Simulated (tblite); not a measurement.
## Run report: C₅H₁₄OSi₂, geometry relaxation (part 1 of 2)

System: C₅H₁₄OSi₂, SMILES C=C(C)[Si@@](O)([SiH3])CC.
Method: GFN2-xTB geometry optimisation, gas phase (tblite 0.8.0).

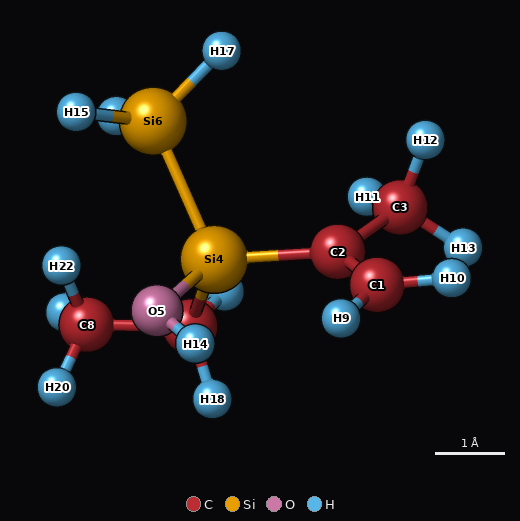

The structure as given in the input (ball-and-stick view, seen at a tilt; atoms are numbered from 1 in the order of the input). Bond lengths as drawn: C–C 1.31 to 1.53 Å, C–H 1.08 to 1.13 Å, C–Si 1.84 to 1.87 Å, H–O 0.99 Å, H–Si 1.46 to 1.48 Å, O–Si 1.68 Å and Si–Si 2.24 Å.

**Input**
```
{"job": {"kind": "relax", "xc": "GFN2-xTB", "basis": "xTB"}, "charge": 0, "multiplicity": 1}
C     -2.507900    -0.196900    -1.164900
C     -1.628300    -0.162800    -0.191200
C     -2.146500    -0.491500     1.194000
Si     0.141400     0.239400    -0.473400
O      0.515900     0.577000    -2.075700
Si     0.792100     1.969700     0.791600
C      1.222400    -1.204900     0.036300
C      2.662900    -0.741400    -0.174200
H     -2.274600     0.011700    -2.199500
H     -3.561300    -0.438300    -0.942100
H     -1.344600    -0.687600     1.904700
H     -2.790200     0.368800     1.558200
H     -2.822800    -1.369400     1.197800
H     -0.185000     0.341000    -2.736400
H      1.421900     2.953600    -0.115600
H      1.812800     1.522000     1.747900
H     -0.375700     2.570200     1.439900
H      1.056400    -2.118100    -0.576700
H      1.023700    -1.402800     1.105000
H      3.011800    -1.078100    -1.176600
H      3.330400    -1.016300     0.644500
H      2.634800     0.374000    -0.195100
```

The first line tells a small driver script what to run in tblite; the rest is the geometry in Å.

Hardware: 1 CPU thread, shared host.

Launched with:
```bash
OMP_NUM_THREADS=1 python <driver script> task.json out
```

**Log**
```
step      E/eV     max force
  0    -689.49022    1.686
  1    -689.68108    0.993
  2    -689.73234    0.647
  3    -689.76778    0.697
  4    -689.82551    0.450
  5    -689.86228    0.475
  6    -689.88979    0.365
  7    -689.91206    0.277
  8    -689.93202    0.325
  9    -689.94900    0.319
 10    -689.96216    0.229
 11    -689.97094    0.194
 12    -689.97741    0.220
 13    -689.98320    0.209
 14    -689.98855    0.198
 15    -689.99363    0.145
 16    -689.99874    0.160
 17    -690.00420    0.168
 18    -690.01003    0.201
 19    -690.01628    0.216
 20    -690.02303    0.195
 21    -690.02960    0.212
 22    -690.03492    0.173
 23    -690.03891    0.146
 24    -690.04249    0.114
 25    -690.04643    0.150
 26    -690.05063    0.196
 27    -690.05356    0.446
 28    -690.05901    0.198
 29    -690.06484    0.189
 30    -690.07449    0.268
 31    -690.07987    0.228
 32    -690.08585    0.166
 33    -690.09125    0.162
 34    -690.09844    0.183
 35    -690.10536    0.251
 36    -690.11124    0.240
 37    -690.11046    0.554
 38    -690.11914    0.155
 39    -690.12265    0.140
 40    -690.13053    0.133
 41    -690.13285    0.134
 42    -690.13720    0.130
 43    -690.13997    0.125
 44    -690.14318    0.111
 45    -690.14577    0.115
 46    -690.14832    0.114
 47    -690.15024    0.134
 48    -690.15194    0.097
 49    -690.15330    0.085
 50    -690.15484    0.058
 51    -690.15565    0.055
 52    -690.15671    0.050
 53    -690.15728    0.052
 54    -690.15779    0.051
 55    -690.15831    0.050
 56    -690.15896    0.065
 57    -690.15963    0.079
 58    -690.16032    0.065
 59    -690.16097    0.062
 60    -690.16158    0.061
 61    -690.16220    0.074
 62    -690.16286    0.089
 63    -690.16355    0.070
 64    -690.16417    0.048
 65    -690.16469    0.048
 66    -690.16519    0.071
 67    -690.16585    0.081
 68    -690.16671    0.072
 69    -690.16774    0.081
 70    -690.16882    0.070
 71    -690.16996    0.088
 72    -690.17112    0.084
 73    -690.17226    0.076
 74    -690.17311    0.120
 75    -690.17417    0.064
 76    -690.17523    0.064
 77    -690.17644    0.062
 78    -690.17750    0.069
 79    -690.17823    0.054
 80    -690.17879    0.053
 81    -690.17929    0.062
 82    -690.17973    0.056
 83    -690.18027    0.051
 84    -690.18085    0.046
 85    -690.18112    0.036
 86    -690.18138    0.035
 87    -690.18159    0.041
 88    -690.18189    0.048
 89    -690.18229    0.049
 90    -690.18277    0.048
 91    -690.18315    0.042
 92    -690.18344    0.033
 93    -690.18367    0.030
 94    -690.18394    0.027
 95    -690.18412    0.025
 96    -690.18433    0.033
 97    -690.18453    0.036
 98    -690.18476    0.034
 99    -690.18498    0.031
100    -690.18519    0.034
101    -690.18539    0.027
102    -690.18560    0.031
103    -690.18582    0.032
104    -690.18602    0.026
105    -690.18616    0.025
106    -690.18625    0.021
107    -690.18633    0.024
108    -690.18641    0.022
109    -690.18654    0.024
110    -690.18673    0.022
111    -690.18689    0.027
112    -690.18704    0.023
113    -690.18716    0.023
114    -690.18726    0.017
115    -690.18737    0.017
116    -690.18749    0.025
117    -690.18758    0.020
118    -690.18765    0.019
119    -690.18771    0.014
120    -690.18778    0.015
121    -690.18783    0.013
122    -690.18786    0.010
123    -690.18788    0.008
```

**Trajectory as extended XYZ (Å, eV, eV/Å), 10 of the 124 frames kept, from step=0 to step=123**
```
22
Properties=species:S:1:pos:R:3:forces:R:3 step=0 energy=-689.49022
C    -2.5079   -0.1969   -1.1649   -1.3340  -0.1420  -0.6120
C    -1.6283   -0.1628   -0.1912   -0.9500  -0.6920   0.8340
C    -2.1465   -0.4915    1.1940   -0.7700   0.5320   0.3340
Si    0.1414    0.2394   -0.4734    0.4750   0.0900  -1.4940
O     0.5159    0.5770   -2.0757   -1.5900  -0.5540  -0.0780
Si    0.7921    1.9697    0.7916    0.3350   0.8940   0.0130
C     1.2224   -1.2049    0.0363    0.2170  -0.8750   0.0050
C     2.6629   -0.7414   -0.1742    0.0310   0.7640  -0.4800
H    -2.2746    0.0117   -2.1995   -0.0490   0.0120   0.1230
H    -3.5613   -0.4383   -0.9421    0.5770   0.1540  -0.3640
H    -1.3446   -0.6876    1.9047   -0.1110   0.1990  -0.0700
H    -2.7902    0.3688    1.5582    0.8880  -0.8310  -0.2410
H    -2.8228   -1.3694    1.1978    0.4530   0.4040  -0.2000
H    -0.1850    0.3410   -2.7364    1.1560   0.3710   0.8990
H     1.4219    2.9536   -0.1156   -0.0640   0.0470   0.3590
H     1.8128    1.5220    1.7479   -0.1490   0.2280   0.1480
H    -0.3757    2.5702    1.4399    0.1460   0.1450   0.1710
H     1.0564   -2.1181   -0.5767   -0.0390   0.3810   0.7410
H     1.0237   -1.4028    1.1050    0.2110  -0.2870  -0.5520
H     3.0118   -1.0781   -1.1766    0.0230   0.2030   0.9780
H     3.3304   -1.0163    0.6445    0.0030  -0.2840  -0.4170
H     2.6348    0.3740   -0.1951    0.5410  -0.7580  -0.0990
22
Properties=species:S:1:pos:R:3:forces:R:3 step=14 energy=-689.98855
C    -2.6207   -0.2249   -1.2067    0.0010  -0.0310  -0.0250
C    -1.7373   -0.2332   -0.2159   -0.0210  -0.0290  -0.0250
C    -2.1754   -0.5025    1.1960   -0.0170  -0.0180   0.0490
Si    0.0875    0.2186   -0.4793    0.0510   0.1860  -0.0440
O     0.3626    0.6259   -2.0451   -0.0570   0.0320   0.0260
Si    0.7714    2.0585    0.7584   -0.0100   0.0470   0.0400
C     1.2676   -1.2085    0.0244   -0.0260  -0.0310   0.0010
C     2.7211   -0.7884   -0.1860    0.0890   0.0640  -0.0390
H    -2.3371   -0.0021   -2.2220    0.0330   0.0040  -0.0330
H    -3.6716   -0.4368   -1.0707    0.0300  -0.0110   0.0960
H    -1.3200   -0.6694    1.8429    0.0350   0.0130   0.0500
H    -2.7334    0.3503    1.5832    0.0460   0.0150  -0.0110
H    -2.8254   -1.3725    1.2615   -0.0370  -0.0210  -0.0930
H    -0.1515    0.2980   -2.7796    0.0520  -0.0590   0.0930
H     1.4465    3.1170   -0.0022   -0.0530  -0.0320   0.0010
H     1.7315    1.6663    1.8017   -0.0080  -0.0130  -0.0170
H    -0.3114    2.7044    1.5097   -0.0520   0.0240  -0.0560
H     1.0839   -2.1339   -0.5185   -0.0810  -0.0600  -0.0240
H     1.1216   -1.4401    1.0780   -0.0770   0.0070   0.0580
H     3.0872   -1.1217   -1.1505    0.0140  -0.0620  -0.0860
H     3.3763   -1.1779    0.5878    0.0160  -0.1620   0.0000
H     2.8163    0.2923   -0.1688    0.0720   0.1370   0.0390
22
Properties=species:S:1:pos:R:3:forces:R:3 step=27 energy=-690.05356
C    -2.5954   -0.2514   -1.1917    0.0300  -0.0900  -0.0240
C    -1.7012   -0.2338   -0.2100    0.0100   0.1260  -0.0040
C    -2.1526   -0.5116    1.1948   -0.0220  -0.0690  -0.0530
Si    0.1001    0.3145   -0.4596    0.0600  -0.2270  -0.0250
O     0.2692    0.7418   -2.0297    0.2380   0.2830   0.2340
Si    0.7235    2.1529    0.7745   -0.0050  -0.0210   0.0080
C     1.2635   -1.1556    0.0095    0.0210   0.0100   0.0180
C     2.7535   -0.8647   -0.2104   -0.0790   0.0280  -0.0570
H    -2.3447   -0.0316   -2.2160    0.0600   0.0400   0.0090
H    -3.6328   -0.5020   -1.0214    0.0050  -0.0180   0.0240
H    -1.3197   -0.7415    1.8542   -0.0090   0.0720  -0.0150
H    -2.6819    0.3611    1.5768    0.0640  -0.0440   0.0990
H    -2.8377   -1.3537    1.1962   -0.1210  -0.0540   0.1060
H    -0.0359    0.1653   -2.7139   -0.0960  -0.2430  -0.3610
H     1.4011    3.1930    0.0100    0.0590   0.0990  -0.0490
H     1.6531    1.7393    1.8315    0.0360   0.0260   0.0480
H    -0.3924    2.7964    1.4675   -0.0780   0.0430   0.0250
H     1.0040   -2.0732   -0.5271   -0.0230   0.0640   0.0800
H     1.1156   -1.3664    1.0708   -0.0470  -0.0240  -0.0420
H     3.0466   -1.1098   -1.2293   -0.0110  -0.0280   0.0260
H     3.3724   -1.4374    0.4821   -0.0560  -0.0340  -0.1420
H     2.9814    0.1879   -0.0607   -0.0350   0.0590   0.0960
22
Properties=species:S:1:pos:R:3:forces:R:3 step=41 energy=-690.13285
C    -2.5273   -0.3137   -1.1717   -0.0130  -0.0140  -0.0090
C    -1.6724   -0.2039   -0.1626    0.0280  -0.0210  -0.0010
C    -2.1183   -0.5349    1.2376    0.0040  -0.0030  -0.0780
Si    0.1192    0.3811   -0.4585   -0.0470   0.0790   0.0340
O     0.3514    0.7633   -2.0361    0.0090   0.0580   0.0630
Si    0.6688    2.2741    0.7529    0.0140   0.0250  -0.0210
C     1.2041   -1.1246    0.0207    0.0130  -0.0180   0.0520
C     2.6926   -0.9483   -0.2638   -0.0250   0.0240  -0.0330
H    -2.2539   -0.0369   -2.1775   -0.0270  -0.0450   0.0270
H    -3.5379   -0.6721   -1.0368   -0.0140   0.0420  -0.0230
H    -1.2902   -0.8775    1.8574   -0.0640   0.0550  -0.0750
H    -2.5522    0.3527    1.7031    0.1230  -0.0250  -0.0120
H    -2.8908   -1.3037    1.2222    0.0370   0.0110   0.0140
H     0.2648    0.1248   -2.7406   -0.0140  -0.0060   0.0510
H     1.3683    3.3386    0.0240   -0.0400  -0.0530  -0.0050
H     1.5521    1.9387    1.8830   -0.0360  -0.0050  -0.0370
H    -0.5213    2.8952    1.3540    0.0410  -0.0090  -0.0230
H     0.8510   -2.0296   -0.4780    0.0130  -0.0290  -0.0310
H     1.0666   -1.2987    1.0868    0.0760  -0.0630   0.0900
H     2.8765   -0.9005   -1.3350   -0.0210  -0.0200  -0.0170
H     3.2667   -1.7790    0.1463   -0.0070   0.0110  -0.0380
H     3.0718   -0.0258    0.1709   -0.0500   0.0050   0.0730
22
Properties=species:S:1:pos:R:3:forces:R:3 step=55 energy=-690.15831
C    -2.5235   -0.3365   -1.1893   -0.0110   0.0060  -0.0060
C    -1.6699   -0.2181   -0.1813   -0.0130  -0.0200   0.0190
C    -2.0926   -0.5383    1.2230   -0.0090   0.0030   0.0330
Si    0.1195    0.3799   -0.4118   -0.0200   0.0100  -0.0260
O     0.4056    0.7878   -1.9732    0.0100  -0.0100   0.0020
Si    0.6522    2.3047    0.7440   -0.0120  -0.0390  -0.0210
C     1.1832   -1.1488    0.0625    0.0190   0.0180  -0.0010
C     2.6563   -0.9536   -0.2743    0.0190  -0.0020  -0.0300
H    -2.2473   -0.0783   -2.1980    0.0000   0.0000  -0.0120
H    -3.5388   -0.6807   -1.0545    0.0030  -0.0070   0.0030
H    -1.2586   -0.9295    1.8001   -0.0140  -0.0310   0.0020
H    -2.4342    0.3712    1.7161    0.0170   0.0350   0.0080
H    -2.9076   -1.2591    1.2457   -0.0150   0.0110  -0.0350
H     0.3280    0.1519   -2.6810   -0.0160   0.0040   0.0030
H     1.3471    3.3404   -0.0245   -0.0090  -0.0230   0.0020
H     1.5211    1.9850    1.8832    0.0300   0.0220   0.0340
H    -0.5427    2.9355    1.3157   -0.0090   0.0280   0.0080
H     0.8085   -2.0399   -0.4488    0.0410   0.0010  -0.0040
H     1.0967   -1.3529    1.1300   -0.0130   0.0080   0.0090
H     2.7864   -0.7816   -1.3408    0.0010   0.0050  -0.0020
H     3.2421   -1.8291    0.0019    0.0110  -0.0010   0.0070
H     3.0581   -0.0906    0.2538   -0.0080  -0.0190   0.0090
```
